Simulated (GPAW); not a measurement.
# free-standing square Fe monolayer, spacing 2.52 A: exchange couplings by hand from total energies

Aim: get Heisenberg couplings of free-standing square Fe monolayer, spacing 2.52 A from the energies of collinear orders, with pencil and paper, and test them on an order left out of the fit.

Calculated with GPAW 26.7.0; LDA; plane waves with GPAW's PAW setups, scalar-relativistic.

## 1. The structure

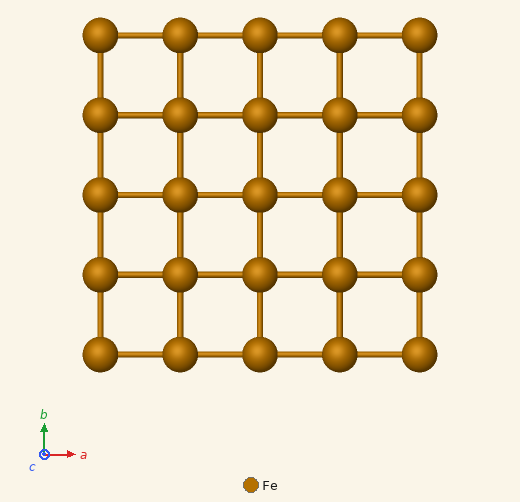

The cell as given, from above (iron orange). 4×4×1 cells are drawn. Some periodic images of atoms are drawn too.

The cell holds 1 atom: 1 Fe. Its edges and angles: a = 2.520 Å, b = 2.520 Å, c = 14.000 Å, α = 90.0°, β = 90.0°, γ = 90.0°. model lattice. Vacuum lies along c.

## 2. The parallel order

All energies count from this run.

Contents of order1.py:

```python
import json
import numpy as np
from ase import Atoms
from ase.parallel import paropen, parprint
from gpaw import GPAW

atoms = Atoms(['Fe'],
    cell=[[2.52, 0.0, 0.0],
         [0.0, 2.52, 0.0],
         [0.0, 0.0, 14.0]],
    scaled_positions=[[0.0, 0.0, 0.5]],
    pbc=True,
    magmoms=[2.8])
atoms.calc = GPAW(mode={'name': 'pw', 'ecut': 550},
    xc='LDA',
    kpts={'size': (10, 10, 1), 'gamma': True},
    occupations={'name': 'fermi-dirac', 'width': 0.05},
    convergence={'density': 1e-05, 'energy': 1e-05},
    maxiter=200,
    symmetry={'tolerance': 1e-4},
    txt='order1.txt')
e = atoms.get_potential_energy(force_consistent=True)
res = {'free_energy': e, 'energy_sigma0': atoms.get_potential_energy(), 'fermi_energy': atoms.calc.get_fermi_level()}
res['moments'] = atoms.get_magnetic_moments().tolist()
res['total'] = atoms.get_magnetic_moment()
parprint('site moments (muB):', np.round(res['moments'], 3))
parprint(f"total moment: {res['total']:.3f} muB")
parprint(f'free energy: {e:.6f} eV')
atoms.calc.write('order1.gpw')
with paropen('results.json', 'w') as f:
    json.dump(res, f)
```

Started as:

```console
> OMP_NUM_THREADS=1 mpirun -n 2 gpaw python order1.py > order1.log
```

The log of the run:

```text
site moments (muB): [2.877]
total moment: 3.077 muB
free energy: -7.437675 eV

--- order1.txt ---
Input parameters:
  mode=PW(ecut=550),
  convergence={'density': 1e-05, 'energy': 1e-05},
  kpts=MonkhorstPack(size=(10, 10, 1), gamma=True),
  maxiter=200,
  occupations=Occupations(name='fermi-dirac', width=0.05),
  symmetry=Symmetry(tolerance=0.0001),
  xc=XC(name='LDA')

Diagonalizing LCAO Hamiltonian
[...]
|          3 |        -4.022 |     1.000 |        -2.032 |     0.000 |
|          4 |        -4.022 |     1.000 |        -1.235 |     0.000 |
|          5 |        -3.471 |     1.000 |        -1.235 |     0.000 |
|          6 |        -2.405 |     0.009 |        -0.470 |     0.000 |
|          7 |         1.489 |     0.000 |         1.614 |     0.000 |
|          8 |         2.593 |     0.000 |         2.647 |     0.000 |

No gap
No difference between direct/indirect transitions

[key lines of the parts left out:]
Free energy:      -7.437675
Converged in 19 steps
dipole moment: (-6.138039, -6.138039, -0.000070)  # |e|*Ang
Fermi level: -2.639
```

Elapsed: 11 s, on 2 MPI ranks of Intel Xeon 6975P-C (Granite Rapids), shared host; peak memory 0.4 GiB.

Spin moment in the augmentation sphere by atom:

```csv
atom,spin moment in the augmentation sphere (μB)
Fe1,2.88
```

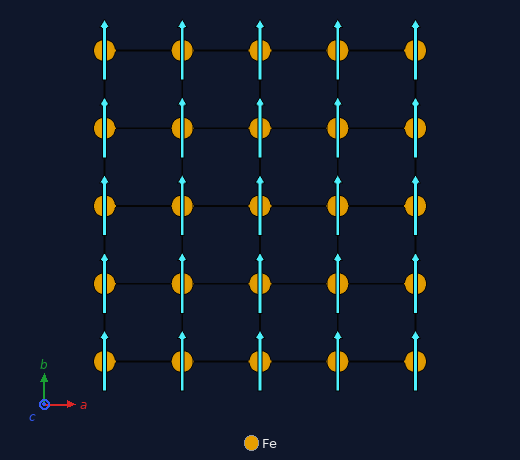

Spin moment in the augmentation sphere as arrows, the longest 2.88 μB. Up and down stand for the sign. Arrows give size and sign along the axis of quantisation, drawn up and down the page. 4×4×1 cells are drawn. Some periodic images of atoms are drawn too.

This step gave:

```
magnetization : 3.077 μB
final state   : ferromagnetic
```

After 19 cycles the largest moment stands at 2.88 μB.

## 3. The orders used for the fit

The other orders were run with the same settings, on meshes that hold the same points. Free energies (smearing 0.05 eV, its entropy term included) are divided by the number of Fe atoms; q is in fractions of the reciprocal vectors of the first run's cell.

```
            order  atoms     mesh  free energy (eV)  eV per Fe  largest moment (μB)
              F +      1  10×10×1           -7.4377    -7.4377                 2.88
AF q=(0,1/2,0) +-      2   10×5×1          -14.5089    -7.2545                 2.67
```

## 4. Counting neighbours

With E = −Σ J e_i·e_j over ordered pairs of unit vectors, turning a neighbour from parallel to opposed costs 2J a Fe atom. So an order lies 2 Σ n J over the parallel one, n being the opposed neighbours in each shell.

| shell | distance (Å) | neighbours | opposed in AF q=(0,1/2,0) +- | opposed in AF q=(1/2,1/2,0) +- |
| --- | --- | --- | --- | --- |
| J1 | 2.52 | 4 | 2 | 4 |
| J2 | 3.56 | 4 | 4 | 0 |

Only J1 is kept.

## 5. Solving

```
2 × 2 × J1 = +183.21 meV    (AF q=(0,1/2,0) +-)
J1 = +45.80 meV
```

## 6. The test

The couplings now give the orders that were left out:

```
2 × 4 × (+45.80) = +366.40 meV    (AF q=(1/2,1/2,0) +-)
```

The runs themselves:

| order | atoms | mesh | free energy (eV) | eV per Fe | largest moment (μB) | over the parallel order (meV) | foretold (meV) |
| --- | --- | --- | --- | --- | --- | --- | --- |
| AF q=(1/2,1/2,0) +- | 2 | 5×10×1 | -14.2037 | -7.1019 | 2.63 | +335.80 | +366.40 |

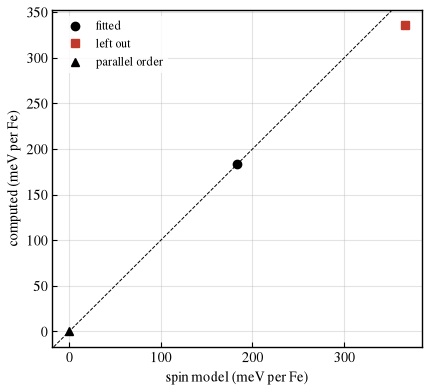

Computed energies of the orders against the model; the dashed line marks agreement.

## 7. Outcome

* J1 (Fe–Fe at 2.52 Å): 45.8 meV
* largest miss on the orders left out: 31 meV

**Reading.** The model misses the order left out by 31 meV, 9.1 % of the span of the orders, so it holds on this test. The first dropped shell that the test feels is J2 at 3.56 Å. The site moments spread by 8.7 % over the orders, so moments are not rigid and part of the miss lies outside a spin model. In a metal couplings reach far, and the mesh was not tested. The couplings are effective ones: further shells with opposed neighbours are folded into them or show in the miss. No mean-field temperature is given: it needs a model that holds, an unfrustrated order and couplings in all three dimensions.

[Logs and program files are shortened in this print: banners, set-up blocks, solver, clock and traceback lines can be left out without a mark of their own.]

[Logs are printed without paths, hosts, clocks, repeated set-up lines and the standing remarks that a program may print on its own settings, such as how far it seeks lower states.]

[Hosts, paths, dates, database ids (printed as entryN), source tags and the programs' standing remarks are cut or masked in the printed files.]

[Where a cell is said to come from a database of computed structures, the database is the Materials Project.]
